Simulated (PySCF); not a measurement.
# C3H8O2Si: the cost of one run

The runs use PySCF 2.14.0, with density-fitted response routines of our own; the level of theory stands in each step. All values are computed, except where a source is named. Atoms are numbered from 0 throughout.

## 1. The molecule as given

14 atoms, charge 0, multiplicity 1; geometry from: GFN2-xTB. The atoms were then displaced at random by about 0.01 Å, so the start is not that level's minimum.

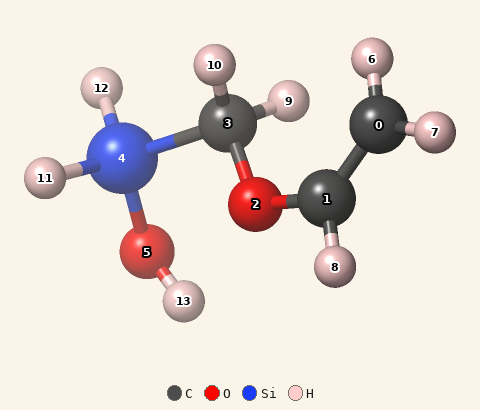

The starting geometry (carbon dark grey, oxygen red, silicon blue, hydrogen pink), atoms numbered; sticks join atoms by distance.

## 2. Relaxing the molecule at PBE0-D3(BJ)/def2-SVP

Job settings and geometry (Å):

```
{"job": {"xc": "PBE0", "basis": "def2-SVP", "d3": "d3bj", "grid": 1, "shake": 0.01, "kind": "geom"}, "charge": 0, "multiplicity": 1}
C     -2.528010    -0.064070     0.567530
C     -1.578790     0.700860     1.057960
O     -0.257770     0.559210     0.893710
C      0.261250    -0.539090     0.127240
Si     2.131240    -0.446140     0.236110
O      2.619630     1.034370    -0.232600
H     -2.368100    -0.897910    -0.061920
H     -3.555880     0.209530     0.775320
H     -1.774390     1.571260     1.706110
H     -0.144200    -0.456010    -0.887510
H     -0.175740    -1.478970     0.548900
H      2.507890    -0.690410     1.646330
H      2.733590    -1.330920    -0.718550
H      2.122120     1.813230     0.036070
```

Run with:

```console
$ OMP_NUM_THREADS=1 python probes_run.py task.json out
```

One launch serves the whole session: the jobs run in the order shown.

Q: Estimate the wall time and peak memory of this first job on 1 thread of Arm Neoverse N1, shared host.

About 66 s, with a peak of 0.49 GiB.
